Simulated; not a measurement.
# Scatterers in a linear Hf chain

Aim: how strongly do single defects scatter electrons in this chain?

Method: DFT PBE, plane waves, PAW; relaxation of a chain's period, in the first sound run; inputs show where later runs differ.

### Step 1. The starting structure

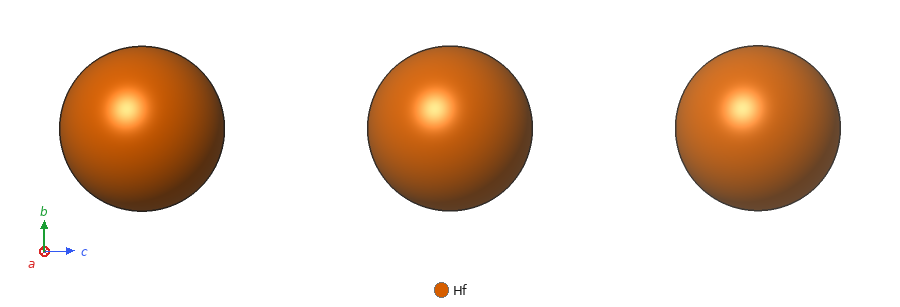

Start, viewed from the side, with the c axis across the page; hafnium orange. 1×1×2 cells are drawn. Some periodic images of atoms are drawn too.

The cell holds 1 atom: 1 Hf. Its edges and angles: a = 7.500 Å, b = 7.500 Å, c = 3.255 Å, α = 90.0°, β = 90.0°, γ = 90.0°. Vacuum lies along a and b. The structure's axis is c.

### Step 2. Relaxing the period

Band widths follow the bond lengths, so the chain is relaxed first. The atoms and the third cell vector are free; the box across stays fixed as vacuum. Moments are seeded so that a magnetic state can form if it lies lower. A Fermi-Dirac smearing is set since the result may be a metal. The pressure printed is a third of the stress's trace over the whole box, vacuum included; only the stress along the axis is relaxed.

input.yaml reads:

```yaml
crystal:
  lattice:
    - [7.5, 0.0, 0.0]
    - [0.0, 7.5, 0.0]
    - [0.0, 0.0, 3.255]
  atoms:
    - { symbol: Hf, position: [0.5, 0.5, 0.0], spin: 1.0 }
magnetization:
  spin_polarized: true
kpoints:
  mp_grid: { grid: [1, 1, 25] }
scf:
  occupations: { method: fermi_dirac, width: 0.05 }
hamiltonian:
  xc: pbe
relax:
  cell: { fix: [a, b, alpha, beta, gamma] }
  max_steps: 60
```

On the command line:

```sh
dft run input.yaml --threads 4 --pin off --max-ram 8192MiB --backend cpu --events-out ev --progress --plain --runs-dir out
```

Numbers of over 12 decimals in the logs are rounded to 6 here.

The program printed:

```text
Engine: dft, aarch64-unknown-linux-gnu
Pseudopotentials: kind: paw
Pseudopotential: Hf, paw, valence charge 26, recommended cutoff 420 eV (normal), Hf.paw
Functional definition: PBE
  parameter kappa = 0.804
  parameter beta = 0.066725
  exchange = pbe_x(kappa = kappa, mu = beta*pi^2/3)
  correlation = pbe_c(beta = beta)
Crystal: 1 atoms, lattice volume = 183.094 Å³
Basis set: ecut = 420 eV, 3587 PW (Γ), exchange–correlation on 108×108×48 points (8 copies of the dense FFT grid, shifted against one another)
Bands: 18, of which v1, the nominal top of the filled ones, is band 13 counted from 1 (12 counted from 0)
Symmetry: 16 space group operations
Space group: P4/mmm (ITA 123), of the structure as read, at distance tolerance 5.7e-5 Å
Magnetic group: BNS 123.339 (UNI 999), of the structure as read, at distance tolerance 5.7e-5 Å
k-points: 13 of 25
Non-local potential: Hf, projectors of the file, l = 0: 3, l = 1: 2, l = 2: 2, l = 3: 3
PAW form: soft (Blöchl's): semilocal exchange-correlation on the pseudo side does not see the compensation charge
PAW one-centre angular grid: Hf, 590 points (default); XC on 64 Gauss nodes
Initial density: superposition of atomic densities (neutral atoms: chi_scale 0, normalization atom)
Starting moments: Σ|m| = 1 μB on 1 of 1 site
Initial wavefunctions: pseudopotential atomic-orbital guess
Functional: x = pbe(κ = 0.804, μ = 0.219515), c = pbe(β = 0.066725)
SCF iter   1: F=—  HF=-15716.484122 eV  |F-HF|=—  |Δ(HF+E_count)|=         —  Δρ=1.04e-2 (↑1.04e-2 ↓7.28e-3)  dr2=9.14e-1  dr2_m=1.10e-2  M=1.057 μB ∫|m|=1.057 μB  β_m=0.30  ethr=3.10e-3  ⟨swp⟩=4.8  Hψ=1968  notcnv=0
Mixer restart at iter 1: flushing history
preconditioner: auto → LDOS  [metal: Δε(μ)=0.048 eV  Ē_g=11.971 eV  σ=0.050 eV  W_gap=0.23  n_scr=22 (ndim 8)  ℏωp=11.6 eV  f_vac=0.642  D(μ)=4.92/eV (n_scr^D=30)]
spin=Collinear: LDOS preconditioning applied to the charge; magnetization (m = ρ↑ − ρ↓) channel mixes plain (no charge-response kernel on spin).
SCF iter   2: F=—  HF=-15716.428983 eV  |F-HF|=—  |Δ(HF+E_count)|=   5.51e-2  Δρ=6.89e-3 (↑6.89e-3 ↓5.04e-3)  dr2=4.48e-1  dr2_m=5.14e-3  M=1.089 μB ∫|m|=1.089 μB  β_m=0.59  ethr=3.10e-3  ⟨swp⟩=1.7  Hψ=704  notcnv=0
SCF iter   3: F=—  HF=-15716.358791 eV  |F-HF|=—  |Δ(HF+E_count)|=   7.02e-2  Δρ=2.49e-3 (↑2.45e-3 ↓2.49e-3)  dr2=3.00e-2  dr2_m=1.15e-3  M=1.181 μB ∫|m|=1.181 μB  β_m=0.80  ethr=1.72e-3  ⟨swp⟩=2.1  Hψ=668  notcnv=0
SCF iter   4: F=—  HF=-15716.436070 eV  |F-HF|=—  |Δ(HF+E_count)|=         —  Δρ=2.30e-3 (↑2.30e-3 ↓1.67e-3)  dr2=6.91e-3  dr2_m=4.93e-3  M=1.435 μB ∫|m|=1.435 μB  β_m=0.80  ethr=1.16e-4  ⟨swp⟩=2.3  Hψ=902  notcnv=0
Mixer restart at iter 4: flushing history
SCF iter   5: F=—  HF=-15716.446888 eV  |F-HF|=—  |Δ(HF+E_count)|=   1.08e-2  Δρ=2.01e-3 (↑2.01e-3 ↓1.76e-3)  dr2=3.68e-3  dr2_m=4.50e-3  M=1.612 μB ∫|m|=1.612 μB  β_m=0.80  ethr=2.66e-5  ⟨swp⟩=2.1  Hψ=939  notcnv=0
SCF iter   6: F=—  HF=-15716.454942 eV  |F-HF|=—  |Δ(HF+E_count)|=   8.05e-3  Δρ=2.45e-3 (↑2.45e-3 ↓2.30e-3)  dr2=4.66e-3  dr2_m=8.11e-3  M=1.819 μB ∫|m|=1.819 μB  β_m=0.45  ethr=1.42e-5  ⟨swp⟩=2.5  Hψ=948  notcnv=0
SCF iter   7: F=-15716.481150 eV  HF=-15716.475742 eV  |F-HF|=5.41e-3  |Δ(HF+E_count)|=   2.08e-2  Δρ=3.19e-3 (↑3.05e-3 ↓3.19e-3)  dr2=6.70e-3  dr2_m=1.47e-2  M=2.187 μB ∫|m|=2.187 μB  β_m=0.27  ethr=1.42e-5  ⟨swp⟩=2.0  Hψ=920  notcnv=0
SCF iter   8: F=-15716.496361 eV  HF=-15716.490664 eV  |F-HF|=5.70e-3  |Δ(HF+E_count)|=   1.49e-2  Δρ=2.37e-3 (↑2.37e-3 ↓2.35e-3)  dr2=4.43e-3  dr2_m=8.41e-3  M=2.376 μB ∫|m|=2.376 μB  β_m=0.87  ethr=1.42e-5  ⟨swp⟩=2.0  Hψ=879  notcnv=0
SCF iter   9: F=-15716.502762 eV  HF=-15716.501716 eV  |F-HF|=1.05e-3  |Δ(HF+E_count)|=   1.11e-2  Δρ=9.97e-4 (↑8.31e-4 ↓9.97e-4)  dr2=5.28e-4  dr2_m=1.28e-3  M=2.463 μB ∫|m|=2.463 μB  β_m=0.93  ethr=1.42e-5  ⟨swp⟩=2.0  Hψ=921  notcnv=0
SCF iter  10: F=-15716.503164 eV  HF=-15716.502975 eV  |F-HF|=1.89e-4  |Δ(HF+E_count)|=   1.26e-3  Δρ=7.13e-4 (↑5.73e-4 ↓7.13e-4)  dr2=2.75e-4  dr2_m=6.29e-4  M=2.471 μB ∫|m|=2.471 μB  β_m=0.96  ethr=2.03e-6  ⟨swp⟩=2.6  Hψ=791  notcnv=0
SCF iter  11: F=-15716.503343 eV  HF=-15716.503323 eV  |F-HF|=2.02e-5  |Δ(HF+E_count)|=   3.48e-4  Δρ=1.99e-4 (↑1.21e-4 ↓1.99e-4)  dr2=1.76e-5  dr2_m=4.01e-5  M=2.475 μB ∫|m|=2.475 μB  β_m=0.98  ethr=1.06e-6  ⟨swp⟩=2.0  Hψ=784  notcnv=0
SCF iter  12: F=-15716.503366 eV  HF=-15716.503365 eV  |F-HF|=1.12e-6  |Δ(HF+E_count)|=   4.14e-5  Δρ=2.56e-5 (↑2.28e-5 ↓2.56e-5)  dr2=1.11e-6  dr2_m=6.80e-7  M=2.476 μB ∫|m|=2.476 μB  β_m=0.99  ethr=6.78e-8  ⟨swp⟩=2.4  Hψ=846  notcnv=0
SCF iter  13: F=-15716.503367 eV  HF=-15716.503367 eV  |F-HF|=3.91e-7  |Δ(HF+E_count)|=   1.90e-6  Δρ=1.97e-5 (↑1.97e-5 ↓1.17e-5)  dr2=4.41e-7  dr2_m=3.06e-7  M=2.476 μB ∫|m|=2.476 μB  β_m=1.00  ethr=4.26e-9  ⟨swp⟩=2.1  Hψ=818  notcnv=0
SCF iter  14: F=-15716.503367 eV  HF=-15716.503367 eV  |F-HF|=2.47e-7  |Δ(HF+E_count)|=   3.23e-7  Δρ=1.74e-5 (↑1.74e-5 ↓1.24e-5)  dr2=3.12e-7  dr2_m=3.11e-7  M=2.476 μB ∫|m|=2.476 μB  β_m=0.96  ethr=1.70e-9  ⟨swp⟩=2.6  Hψ=845  notcnv=0
SCF iter  15: F=-15716.503367 eV  HF=-15716.503367 eV  |F-HF|=1.60e-7  |Δ(HF+E_count)|=   2.50e-7  Δρ=1.32e-5 (↑1.32e-5 ↓1.15e-5)  dr2=1.57e-7  dr2_m=2.15e-7  M=2.476 μB ∫|m|=2.476 μB  β_m=0.97  ethr=1.20e-9  ⟨swp⟩=2.5  Hψ=836  notcnv=0
SCF iter  16: F=-15716.503367 eV  HF=-15716.503367 eV  |F-HF|=1.19e-8  |Δ(HF+E_count)|=   2.54e-7  Δρ=2.12e-6 (↑2.12e-6 ↓1.30e-6)  dr2=6.22e-9  dr2_m=2.43e-9  M=2.475 μB ∫|m|=2.475 μB  β_m=0.85  ethr=6.05e-10  ⟨swp⟩=2.0  Hψ=828  notcnv=0
SCF iter  17: F=-15716.503367 eV  HF=-15716.503367 eV  |F-HF|=8.24e-10  |Δ(HF+E_count)|=   3.32e-9  Δρ=6.29e-7 (↑6.29e-7 ↓4.16e-7)  dr2=1.03e-9  dr2_m=2.85e-10  M=2.475 μB ∫|m|=2.475 μB  ethr=2.39e-11  ⟨swp⟩=2.1  Hψ=1661  notcnv=0
at 2 of the mixer's solves, the last at iteration 7, it left a direction of its history that read negative out of its fit and stepped the other way along it
SCF 1 converged in 17 iterations: F = -15716.503367 eV  dr2 = 1.03e-9
  greatest PAW one-centre occupation: 0.999 electrons in one spin orbital (limit 2), on the Hf atom at site 0 (counted from 0), in its partial waves of l = 0
relax step   1: F+E_penalty+E_count = -15716.50336740 eV  Δ(F+E_penalty+E_count) = +0.000e0 eV  max|allowed force component| = 0.000e0 eV/Å  Δτ_max = 0.0000 Å  P = -1.205 GPa  Ω = 183.094 Å³  fix = [a, b, alpha, beta, gamma]  reactions: a -0.323, b -0.323 GPa  (17 SCF iters, dr2 threshold 1.00e-7 eV, accepted)
Crystal: 1 atoms, lattice volume = 174.232 Å³
[...]
WARN: the starting moments were not kept: the SCF closed with an absolute magnetisation of 2.3e-5 μB, where they sum to 1 μB in size (1 site). That is at most 0.1 of that sum. Measured as dr2_m measures the in/out step, that magnetisation stands 5.8e-11 eV from none, at or under the dr2_threshold of 1.0e-7 eV: it is no larger than a step whose dr2_m would equal this threshold. The system may hold no moment; this SCF  [...]
SCF 3 converged in 15 iterations: F = -15716.893998 eV  dr2 = 8.33e-11
relax step   3: F+E_penalty+E_count = -15716.89399760 eV  Δ(F+E_penalty+E_count) = -2.482e-1 eV  max|allowed force component| = 0.000e0 eV/Å  Δτ_max = 0.0000 Å  P = -1.539 GPa  Ω = 165.306 Å³  energy of the carried Pulay correction = +7.454e-4 eV  fix = [a, b, alpha, beta, gamma]  reactions: a -0.341, b -0.341 GPa  (15 SCF iters, dr2 threshold 1.00e-7 eV, accepted)
[...]
relax step   4: F+E_penalty+E_count = -15717.09061968 eV  Δ(F+E_penalty+E_count) = -1.966e-1 eV  max|allowed force component| = 0.000e0 eV/Å  Δτ_max = 0.0000 Å  P = -1.163 GPa  Ω = 156.380 Å³  energy of the carried Pulay correction = +1.140e-3 eV  fix = [a, b, alpha, beta, gamma]  reactions: a -0.345, b -0.345 GPa  (12 SCF iters, dr2 threshold 1.00e-7 eV, accepted)
[...]
relax step   5: F+E_penalty+E_count = -15717.17644064 eV  Δ(F+E_penalty+E_count) = -8.582e-2 eV  max|allowed force component| = 0.000e0 eV/Å  Δτ_max = 0.0000 Å  P = -0.371 GPa  Ω = 147.454 Å³  energy of the carried Pulay correction = +1.550e-3 eV  fix = [a, b, alpha, beta, gamma]  reactions: a -0.374, b -0.374 GPa  (22 SCF iters, dr2 threshold 1.00e-7 eV, accepted)
[...]
relax step   6: F+E_penalty+E_count = -15717.17786700 eV  Δ(F+E_penalty+E_count) = -1.426e-3 eV  max|allowed force component| = 0.000e0 eV/Å  Δτ_max = 0.0000 Å  P = -0.235 GPa  Ω = 146.112 Å³  energy of the carried Pulay correction = +1.613e-3 eV  fix = [a, b, alpha, beta, gamma]  reactions: a -0.377, b -0.377 GPa  (11 SCF iters, dr2 threshold 1.00e-7 eV, accepted)
[...]
relax step   7: F+E_penalty+E_count = -15717.17788346 eV  Δ(F+E_penalty+E_count) = -1.646e-5 eV  max|allowed force component| = 0.000e0 eV/Å  Δτ_max = 0.0000 Å  P = -0.251 GPa  Ω = 146.264 Å³  energy of the carried Pulay correction = +1.606e-3 eV  fix = [a, b, alpha, beta, gamma]  reactions: a -0.377, b -0.377 GPa  (8 SCF iters, dr2 threshold 6.29e-9 eV, accepted)
Basis set: ecut = 420 eV, 2873 PW (Γ), exchange–correlation on 108×108×36 points (8 copies of the dense FFT grid, shifted against one another)
Initial wavefunctions: pseudopotential atomic-orbital guess (no wavefunctions were taken with the density)
iter 1 solved again at ethr=3.72e-8 eV; its pass at ethr=3.10e-3 eV (dr2=9.68e-6 eV) is discarded
SCF iter   1: F=—  HF=-15717.177029 eV  |F-HF|=—  |Δ(HF+E_count)|=         —  Δρ=3.51e-5 (↑3.37e-5 ↓3.51e-5)  dr2=1.05e-6  dr2_m=3.31e-9  M=0.168 μB ∫|m|=0.168 μB  β_m=0.65  ethr=3.72e-8  ⟨swp⟩=4.0  Hψ=3614  notcnv=0
preconditioner: auto → LDOS  [metal: Δε(μ)=0.075 eV  Ē_g=12.050 eV  σ=0.050 eV  W_gap=0.36  n_scr=20 (ndim 8)  ℏωp=13.0 eV  f_vac=0.661  D(μ)=2.59/eV (n_scr^D=12)]
spin=Collinear: LDOS preconditioning applied to the charge; magnetization (m = ρ↑ − ρ↓) channel mixes plain (no charge-response kernel on spin).
SCF iter   2: F=—  HF=-15717.177029 eV  |F-HF|=—  |Δ(HF+E_count)|=   1.09e-7  Δρ=1.99e-5 (↑1.99e-5 ↓1.96e-5)  dr2=1.29e-6  dr2_m=2.51e-9  M=0.168 μB ∫|m|=0.168 μB  β_m=0.38  ethr=4.04e-9  ⟨swp⟩=2.8  Hψ=831  notcnv=0
SCF iter   3: F=—  HF=-15717.177027 eV  |F-HF|=—  |Δ(HF+E_count)|=   1.28e-6  Δρ=1.23e-5 (↑1.20e-5 ↓1.23e-5)  dr2=1.74e-7  dr2_m=1.52e-9  M=0.168 μB ∫|m|=0.168 μB  β_m=0.53  ethr=4.04e-9  ⟨swp⟩=2.1  Hψ=811  notcnv=0
SCF iter   4: F=—  HF=-15717.177028 eV  |F-HF|=—  |Δ(HF+E_count)|=   3.26e-7  Δρ=2.30e-6 (↑2.30e-6 ↓1.96e-6)  dr2=5.38e-9  dr2_m=8.34e-10  M=0.168 μB ∫|m|=0.168 μB  β_m=0.77  ethr=6.70e-10  ⟨swp⟩=2.0  Hψ=776  notcnv=0
SCF iter   5: F=—  HF=-15717.177028 eV  |F-HF|=—  |Δ(HF+E_count)|=   1.65e-8  Δρ=5.93e-7 (↑5.93e-7 ↓4.17e-7)  dr2=4.91e-10  dr2_m=2.62e-10  M=0.168 μB ∫|m|=0.168 μB  β_m=0.88  ethr=2.07e-11  ⟨swp⟩=2.0  Hψ=788  notcnv=0
SCF iter   6: F=—  HF=-15717.177028 eV  |F-HF|=—  |Δ(HF+E_count)|=  9.17e-10  Δρ=3.12e-7 (↑3.12e-7 ↓2.93e-7)  dr2=1.08e-10  dr2_m=1.08e-10  M=0.168 μB ∫|m|=0.168 μB  β_m=0.94  ethr=1.89e-12  ⟨swp⟩=2.0  Hψ=817  notcnv=0
SCF iter   7: F=—  HF=-15717.177028 eV  |F-HF|=—  |Δ(HF+E_count)|=  4.95e-10  Δρ=1.51e-7 (↑1.51e-7 ↓1.06e-7)  dr2=2.97e-11  dr2_m=1.58e-11  M=0.168 μB ∫|m|=0.169 μB  β_m=0.93  ethr=1.00e-12  ⟨swp⟩=2.2  Hψ=812  notcnv=0
SCF iter   8: F=-15717.177028 eV  HF=-15717.177028 eV  |F-HF|=3.64e-12  |Δ(HF+E_count)|=  8.00e-11  Δρ=3.91e-8 (↑3.91e-8 ↓2.46e-8)  dr2=6.28e-12  dr2_m=6.36e-13  M=0.168 μB ∫|m|=0.169 μB  ethr=1.00e-12  ⟨swp⟩=4.3  Hψ=2351  notcnv=0
SCF 8 converged in 8 iterations: F = -15717.177028 eV  dr2 = 6.28e-12
relax step   8: F+E_penalty+E_count = -15717.17702782 eV  Δ(F+E_penalty+E_count) = +8.556e-4 eV  max|allowed force component| = 0.000e0 eV/Å  Δτ_max = 0.0000 Å  P = -0.255 GPa  Ω = 146.264 Å³  fix = [a, b, alpha, beta, gamma]  reactions: a -0.380, b -0.380 GPa  stress off target by 4.91e-3 GPa on what of the cell is left free  SCF on the basis re-selected at this cell (its energy is not comparable with the rows above)  (8 SCF iters)
basis re-selected at this cell: Δ(F+E_penalty+E_count) = +8.556e-4 eV, ΔP = -0.003 GPa vs the last step (what re-selecting the basis moved, of the pressure what is left beyond the Pulay correction that the steps carried, after the strain that the cell walked since its last selection, with what the two solves' SCF thresholds leave and, on support functions, any second-order correction that the steps lacked; it is no measure of the basis error at this ecutwfc). The dense FFT grid was sized anew with the basis: this SCF ran on 54×54×18 points, the steps before it on 54×54×24, so part of this shift can come from that change (see relax.cell in the input reference). [rest of the remark cut]
SCF converged after 8 iterations
Magnetization: 0.1685 μB (13.0842 up, 12.9158 down)
Absolute magnetization: 0.1694 μB (∫|ρ↑−ρ↓|, with the PAW one-centre terms)
Spin contamination: 0.0007 ħ² per cell (⟨S²⟩ above its minimum at these occupations)
Per-site moments (μB) at R_I (Å): [(0.063028, 1.072600)]
Free energy (F): -15717.177028 eV
Harris-Foulkes:  -15717.177028 eV  (|F-HF|=3.64e-12)
Internal energy: -15717.155001 eV  (E = F + TS)
E sigma→0 (E₀):  -15717.166015 eV
Entropy (-TS):   -0.022027 eV (-22.027 meV/atom)
Fermi energy:    0.372982 eV
--- Per-component energies (eV) ---
  E_band       = -484.090539
  E_kinetic    = 425.903339
  E_local      = -11772.778725  (includes V_loc(G=0)·N_el)
  E_nonlocal   = -1244.502471
  E_hartree    = 5474.325610
  E_xc         = -297.834905
  E_vxc        = -263.012714  (∫ρ·V_xc dr)
  E_paw        = -6927.759997  (= ΣΔE_a)
  E_vpaw       = 1421.649148  (= ΣTr[D̂ρ^β])
  E_aug_tail   = -0.000001  (compensation charges beyond the density's cutoff)
  E_ewald      = -1374.507851
  E_smearing   = -0.022027  (= −TS)
  E_closure    = -0.000000  (closes the sum)
  Σ components = -15717.177028   (vs F -15717.177028, Δ=0.00e0)
--- Forces (eV/Å), atoms counted from 1 ---
  atom   1  Hf     0.00000000     0.00000000     0.00000000
  max |Σ_I F_I| component: 5.05e-29 eV/Å
--- Stress (GPa, compression-positive) ---
       -0.379568       0.000000       0.000000
        0.000000      -0.379568       0.000000
        0.000000       0.000000      -0.004913
  P = ⅓ Tr σ = -0.2547 GPa (-2.547 kbar)
--- Relaxed structure (7 steps of the walk, 7 accepted, 1 SCFs on fresh bases) ---
  F+E_penalty+E_count = -15717.17702782 eV   max|allowed force component| = 0.000e0 eV/Å   (the final SCF, on the basis selected at the relaxed cell)
  cell:  # Å, volume = 146.2636 Å³
    - [7.5, 0.0, 0.0]
    - [0.0, 7.5, 0.0]
    - [0.0, 0.0, 2.600243]
  atoms:
    - { symbol: Hf, position: [0.5, 0.5, 0.0] }
```

Elapsed: 17 s, on 4 threads of Arm Neoverse V2, shared host; peak memory 0.47 GiB; 60 s of CPU time.

Relaxation path:

| step | energy less that of the first step (eV) | largest force component (eV/Å) | pressure (GPa) | volume (Å³) |
| --- | --- | --- | --- | --- |
| 1 | 0.0000 | 0.0000 | -1.20 | 183.09 |
| 2 | -0.1424 | 0.0000 | -0.91 | 174.23 |
| 3 | -0.3906 | 0.0000 | -1.54 | 165.31 |
| 4 | -0.5873 | 0.0000 | -1.16 | 156.38 |
| 5 | -0.6731 | 0.0000 | -0.37 | 147.45 |
| 6 | -0.6745 | 0.0000 | -0.23 | 146.11 |
| 7 | -0.6745 | 0.0000 | -0.25 | 146.26 |
| 8* | -0.6737 | 0.0000 | -0.25 | 146.26 |

Relaxation steps marked * repeat the geometry before them on a plane-wave basis chosen anew for their cell, so energy and pressure can jump there.

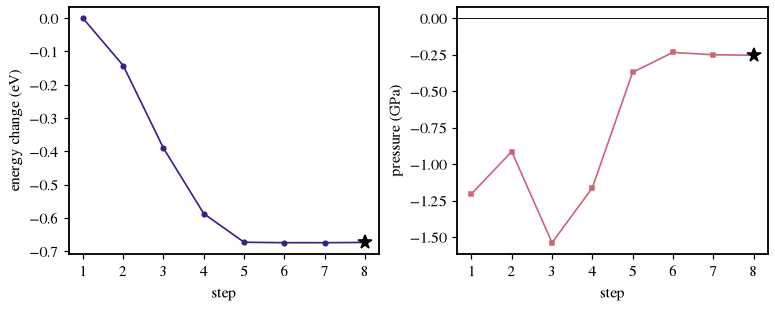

Energy and pressure along the relaxation. Stars mark steps on a basis chosen anew.

| cell as run | before | after | change |
| --- | --- | --- | --- |
| c (Å) | 3.255 | 2.600 | -20.1 % |

The relaxed structure:

```cif
data_structure
_symmetry_space_group_name_H-M 'P 1'
_symmetry_Int_Tables_number 1
_cell_length_a 7.5000
_cell_length_b 7.5000
_cell_length_c 2.6002
_cell_angle_alpha 90.000
_cell_angle_beta 90.000
_cell_angle_gamma 90.000
_cell_volume 146.26
loop_
_atom_site_label
_atom_site_type_symbol
_atom_site_fract_x
_atom_site_fract_y
_atom_site_fract_z
_atom_site_occupancy
Hf1 Hf 0.50000 0.50000 0.00000 1
```

This step gave:

```yaml
energy_at_zero_smearing: -15717.1660 eV
total_moment: 0.1685 μB
absolute_moment: 0.1694 μB
cell_length_along_the_wire: 2.600 Å
```

The cell's length comes to 2.600 Å with an absolute moment of 0.17 μB a cell. That is -20 % against the start, more than a small adjustment.

The cell shrank by 20.1 % in its periodic edges.

(Continued in part 2 of 7.)

[Logs are printed without paths, hosts, clocks, repeated set-up lines and the standing remarks that a program may print on its own settings, such as how far it seeks lower states.]

[Hosts, paths, dates, database ids (printed as entryN), source tags and the programs' standing remarks are cut or masked in the printed files.]
